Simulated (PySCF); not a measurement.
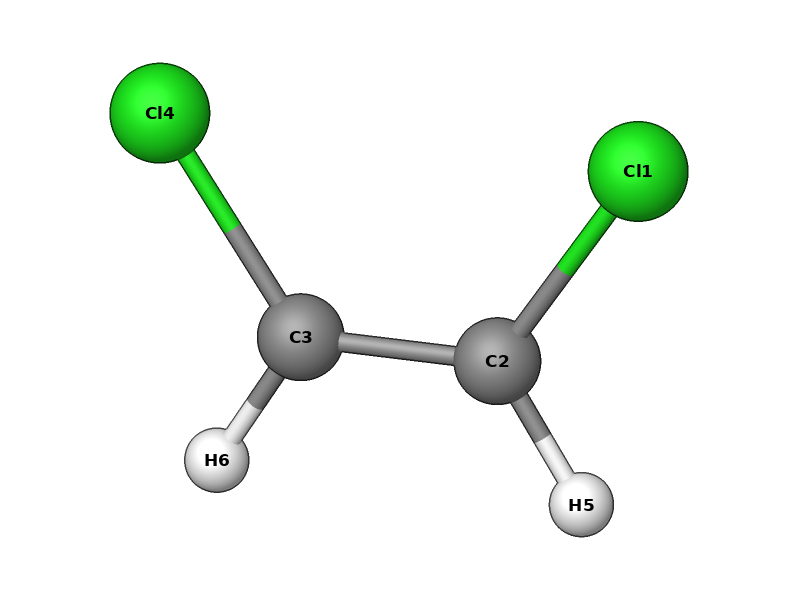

The geometry was computed by an optimisation with GFN2-xTB. No frequency run is at hand to confirm it as a minimum. Electric field gradients from the ground-state density, PBE0/pcSseg-1 (PySCF 2.14.0), non-relativistic apart from any core potentials.

Give the largest field-gradient component, the quadrupole coupling constant and the asymmetry for 35Cl at Cl1 (Q = −81.7 mb), 2H at H5 (Q = 2.86 mb).

```tsv
atom	V_zz (a.u.)	e²qQ/h (MHz)	η
Cl1	3.951	−75.8	0.15
H5	0.327	0.220	0.10
```

Cost: the PBE0/pcSseg-1 NMR shielding run behind this (6 atoms in its input) took 5 s of wall time on one thread (processor not recorded).
